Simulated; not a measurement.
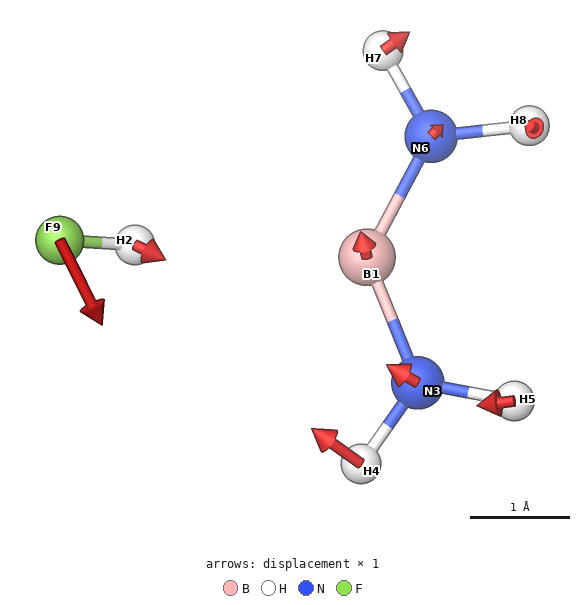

A relaxation of BN2H5F (multiplicity 2). The starting structure is drawn; red arrows show the displacements, at their true length. The two geometries are superimposed by the best rigid fit.

A ball-and-stick model, seen face on.

The run was meant to prepare an end point of a later path (reaction) calculation, from a guessed geometry; whether the relaxed structure still is that end point isn't judged here.

These are results of UKS PBE0-D4/def2-SVP, not measurements. Set-up: collinear spin; force threshold 0.03 eV/Å; at most 50 steps.

> Atoms of which element are displaced furthest, and by how much?

Fluorine: up to 1.01 Å, against 0.66 Å for hydrogen.

> What did the optimiser do to the structure, and how much energy did it gain?

The energy falls by 0.115 eV in 16 accepted moves (20 points after the start). The largest force component goes from 0.42 to 0.017 eV/Å. The line search rejected the trial steps at points 7, 10, 14, 19 of the run, counted from 0. The atom that moves furthest after the best rigid fit is F9 (1.01 Å). By element the largest moves are F 1.01 Å, H 0.66 Å, N 0.39 Å, B 0.31 Å. Among the contacts that change: H2–F9 0.928 → 0.948 Å. Among the angles between lasting bonds that change: B1–N3–H4 123.0° → 120.2°.

Limits of the set-up: the start holds two separate molecules, 2.4 Å apart at their closest, whose relative position is a soft coordinate.

Cost: the PBE0-D4/def2-SVP relaxation behind this (9 atoms in its input) took 51 s on 2 threads of Arm Neoverse V1, with a peak memory of 0.19 GiB. The command was `dft run input.yaml --threads 2 --pin off --max-ram 3072MiB --backend cpu --events-out ev --progress --plain --runs-dir out`. The host was shared, and the program was a development build.
